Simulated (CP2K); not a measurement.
# doublet [C2H2F2]+: levels of theory compared

We compute a comparison of 3 runs (GFN2-xTB, PM3, GFN1-xTB) of doublet [C2H2F2]+. 

The results are computed with CP2K 2026.2.

## (1) The system as given

The species is [C2H2F2]+ (6 atoms), meant as a doublet with charge +1. As SMILES of the parent species, `C=C(F)F`. Geometry: relaxed at PBE0-D4/def2-TZVP. That shape belongs to the parent species and isn't relaxed for this state.

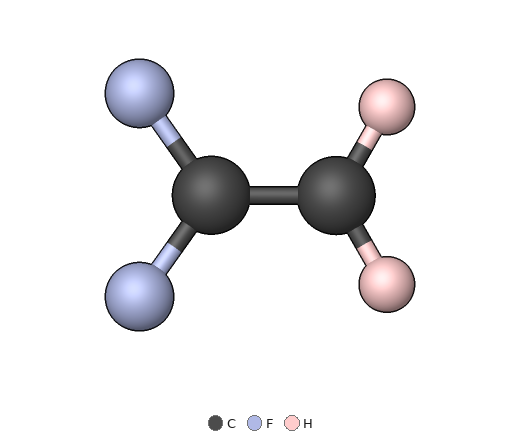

The structure, seen from a chosen angle (carbon dark grey, fluorine light blue, hydrogen pink).

## (2) The energy at GFN2-xTB (run 1)

Input file molecule.pdb:

```
HETATM    1 C    MOL A   1      -0.116   0.471  -0.544  1.00  0.00           C
HETATM    2 C    MOL A   1       0.105  -0.395   0.420  1.00  0.00           C
HETATM    3 F    MOL A   1      -0.455  -0.364   1.608  1.00  0.00           F
HETATM    4 F    MOL A   1       0.919  -1.422   0.343  1.00  0.00           F
HETATM    5 H    MOL A   1       0.394   0.361  -1.488  1.00  0.00           H
HETATM    6 H    MOL A   1      -0.806   1.285  -0.384  1.00  0.00           H
END
```

Input file molecule.inp:

```
&GLOBAL
   PROJECT molecule
   RUN_TYPE ENERGY
   PRINT_LEVEL MEDIUM
&END
&FORCE_EVAL
   METHOD QS
   &DFT
      CHARGE 1
      MULTIPLICITY 2
      UKS T
      &QS
         METHOD XTB
         EPS_DEFAULT 1.0E-10
         &XTB
            GFN_TYPE TBLITE
            &TBLITE
               METHOD GFN2
            &END
            CHECK_ATOMIC_CHARGES F
         &END
      &END
      &POISSON
         PERIODIC NONE
         POISSON_SOLVER ANALYTIC
      &END
      &SCF
         SCF_GUESS ATOMIC
         EPS_SCF 1.0E-06
         MAX_SCF 150
         ADDED_MOS 2
         &DIAGONALIZATION
            ALGORITHM STANDARD
         &END
         &MIXING
            METHOD DIRECT_P_MIXING
            ALPHA 0.4
         &END
         &SMEAR ON
            METHOD FERMI_DIRAC
            ELECTRONIC_TEMPERATURE [K] 300
            FIXED_MAGNETIC_MOMENT 1.0
         &END
      &END
      &PRINT
         &MOMENTS
            PERIODIC F
            REFERENCE COM
            MAX_MOMENT 1
         &END
         &MO ON
            ENERGIES T
            OCCUPATION_NUMBERS T
            NDIGITS 6
            &EACH
               QS_SCF 0
            &END
            ADD_LAST NUMERIC
         &END
         &HIRSHFELD OFF
         &END
      &END
   &END
   &SUBSYS
      &CELL
         ABC 13.7 14.7 15.1
         PERIODIC NONE
      &END
      &TOPOLOGY
         COORD_FILE_NAME molecule.pdb
         COORD_FILE_FORMAT PDB
         CONN_FILE_FORMAT OFF
         &CENTER_COORDINATES
         &END
      &END
   &END
&END
```

Command:

```bash
OMP_NUM_THREADS=1 cp2k.psmp molecule.inp > molecule.out
```

The log of the run:

```text
CP2K| version string:                                       CP2K version 2026.2
[...]
 GLOBAL| Method name                                                        CP2K
[...]
 GLOBAL| Run type                                                         ENERGY
[...]
                             - Atoms:                                          6
[...]
                             - Spherical basis functions:                     18
[...]
 Number of electrons:                                                         12
[...]
  *** SCF run converged in    15 steps ***
[...]
  Fermi energy:                                                -0.68224360979974
[...]
 TB_DIPOLE| Moment [Debye]         -0.79977206       3.13705171      -3.49733836
 TB_DIPOLE| Derivative [a.u.]       0.00000000       0.00000000       0.00000000
[...]
 ENERGY| Total FORCE_EVAL ( QS ) energy [hartree]            -14.138464971981010
[...]
```

Wall time 0.32 s (1 thread of Arm Neoverse V1, shared host).

## (3) The energy at PM3 (run 2)

Input file qs.inp:

```
&GLOBAL
    PROJECT qs
    RUN_TYPE ENERGY
    PRINT_LEVEL MEDIUM
&END GLOBAL
&FORCE_EVAL
    METHOD QS
    &DFT
        CHARGE 1
        MULTIPLICITY 2
        UNRESTRICTED_KOHN_SHAM T
        &QS
            METHOD PM3
            EPS_DEFAULT 1.0E-10
            &SE
                &COULOMB
                    CUTOFF [angstrom] 50
                    RC_RANGE [angstrom] 0
                &END COULOMB
                &EXCHANGE
                    CUTOFF [angstrom] 50
                    RC_RANGE [angstrom] 0
                &END EXCHANGE
            &END SE
        &END QS
        &POISSON
            PERIODIC NONE
            POISSON_SOLVER ANALYTIC
        &END POISSON
        &SCF
            SCF_GUESS ATOMIC
            EPS_SCF 1.0E-06
            MAX_SCF 30
            &OT ON
                MINIMIZER DIIS
                PRECONDITIONER FULL_ALL
            &END OT
            &OUTER_SCF
                EPS_SCF 1.0E-06
                MAX_SCF 8
            &END OUTER_SCF
        &END SCF
        &PRINT
            &MOMENTS
                PERIODIC F
                REFERENCE COM
                MAX_MOMENT 1
            &END MOMENTS
            &MO_CUBES
                NLUMO 5
                NHOMO -1
                WRITE_CUBE F
            &END MO_CUBES
            &HIRSHFELD OFF
            &END HIRSHFELD
        &END PRINT
    &END DFT
    ! structure
    &SUBSYS
        ! box in angstrom
        &CELL
            ABC [angstrom] 11.7 12.7 13.1
            PERIODIC NONE
        &END CELL
        &COORD
            UNIT bohr
            C     -0.2190193     0.8900610    -1.0287669
            C      0.1984212    -0.7456859     0.7938739
            F     -0.8596364    -0.6871044     3.0379237
            F      1.7370363    -2.6873795     0.6481761
            H      0.7449300     0.6814352    -2.8126684
            H     -1.5223634     2.4279201    -0.7260328
        &END COORD
        &TOPOLOGY
            &CENTER_COORDINATES
            &END CENTER_COORDINATES
        &END TOPOLOGY
    &END SUBSYS
&END FORCE_EVAL
```

Command:

```bash
OMP_NUM_THREADS=1 cp2k.psmp -i qs.inp -o qs.out
```

The log of the run:

```text
CP2K| version string:                                       CP2K version 2026.2
[...]
 GLOBAL| Method name                                                        CP2K
[...]
 GLOBAL| Run type                                                         ENERGY
[...]
                             - Atoms:                                          6
[...]
                             - Spherical basis functions:                     18
[...]
 Number of electrons:                                                         12
[...]
     1 OT DIIS     0.15E+00    0.0     0.18679746       -38.8907021751 -3.89E+01
[...]
     8 OT DIIS     0.15E+00    0.0     0.00000062       -41.7953401215 -8.88E-10
  *** SCF run converged in     8 steps ***
  Core-core repulsion energy [eV]:                           1427.80380064083420
  Core Hamiltonian energy [eV]:                             -1885.06367032786397
  Two-electron integral energy [eV]:                        -1360.09834754732492
  Electronic energy [eV]:                                   -2565.11284410152666
  Total energy [eV]:                                        -1137.30904346069224
  Atomic reference energy [eV]:                              1144.61880486118321
  Heat of formation [kcal/mol]:                               168.56711577133328
[...]
 SE_DIPOLE| Moment [Debye]          0.71407506      -2.79786052       3.11758125
 SE_DIPOLE| Derivative [a.u.]       0.00000000       0.00000000       0.00000000
 *** WARNING in qs_scf_post_se.F:140 :: Printing of MO cube files not ***
 *** implemented for Semi-Empirical method.                           ***
 ENERGY| Total FORCE_EVAL ( QS ) energy [hartree]            -41.795340121471611
[...]
```

It took 0.87 s on 1 thread of Arm Neoverse V1, shared host.

## (4) A single-point energy at GFN1-xTB (run 3)

Input file molecule.inp:

```
&GLOBAL
    PROJECT molecule
    RUN_TYPE ENERGY
    PRINT_LEVEL MEDIUM
&END GLOBAL
&FORCE_EVAL
    METHOD QUICKSTEP
    &DFT
        CHARGE 1
        MULTIPLICITY 2
        LSD T
        &QS
            METHOD XTB
            EPS_DEFAULT 1.0E-10
            &XTB
                GFN_TYPE 1
                CHECK_ATOMIC_CHARGES F
            &END XTB
        &END QS
        &POISSON
            PERIODIC NONE
            POISSON_SOLVER ANALYTIC
        &END POISSON
        &SCF
            SCF_GUESS ATOMIC
            EPS_SCF 1.0E-06
            MAX_SCF 30
            &OT
                MINIMIZER CG
                PRECONDITIONER FULL_SINGLE_INVERSE
            &END OT
            &OUTER_SCF
                EPS_SCF 1.0E-06
                MAX_SCF 10
            &END OUTER_SCF
        &END SCF
        &PRINT
            &MOMENTS
                PERIODIC F
                REFERENCE COM
                MAX_MOMENT 1
            &END MOMENTS
            &MO_CUBES
                NLUMO 5
                NHOMO -1
                WRITE_CUBE F
            &END MO_CUBES
            &HIRSHFELD OFF
            &END HIRSHFELD
        &END PRINT
    &END DFT
    &SUBSYS
        &CELL
            ABC 13.7 14.7 15.1
            PERIODIC NONE
        &END CELL
        &COORD
            C      6.677300     7.889650     6.946000
            C      6.898200     7.024050     7.910500
            F      6.338300     7.055050     9.098000
            F      7.712400     5.996550     7.833400
            H      7.187400     7.779250     6.002000
            H      5.987600     8.703450     7.106200
        &END COORD
    &END SUBSYS
&END FORCE_EVAL
```

Command:

```bash
OMP_NUM_THREADS=1 cp2k.psmp molecule.inp > molecule.out
```

The log of the run:

```text
CP2K| version string:                                       CP2K version 2026.2
[...]
 GLOBAL| Method name                                                        CP2K
[...]
 GLOBAL| Run type                                                         ENERGY
[...]
                             - Atoms:                                          6
[...]
                             - Spherical basis functions:                     20
[...]
 Number of electrons:                                                         12
[...]
     1 OT CG       0.80E-01    0.0     0.12658720       -14.6815891567 -1.47E+01
[...]
    18 OT CG       0.13E+00    0.0     0.00000055       -14.9403702448 -9.75E-11
  *** SCF run converged in    18 steps ***
[...]
 TB_DIPOLE| Moment [Debye]         -0.87969639       3.44679400      -3.84068631
 TB_DIPOLE| Derivative [a.u.]       0.00000000       0.00000000       0.00000000
[...]
 ENERGY| Total FORCE_EVAL ( QS ) energy [hartree]            -14.940370244798645
[...]
```

Wall time 0.71 s (1 thread of Arm Neoverse V1, shared host).

## (5) The series

```
run     level  iteration cap  solver  energy (Eh)  HOMO energy (eV)  dispersion energy (kJ/mol)  wall time
  1  GFN2-xTB            150    DIAG   -14.138465            -20.79                       -3.77     0.32 s
  2       PM3             30      OT   -41.795340                 –                           –     0.87 s
  3  GFN1-xTB             30      OT   -14.940370            -21.22                       -2.73     0.71 s
```

## (6) Outcome

| quantity | value |
| --- | --- |
| run 3: total energy | -14.94037 Eh |
| run 3: HOMO energy (highest over α and β) | -21.22 eV |
| run 3: dispersion energy | -2.73 kJ/mol |

In words: Force-field and semi-empirical energies have zeros of their own, so their totals don't compare. All runs together took 1.9 s, the longest 0.87 s.
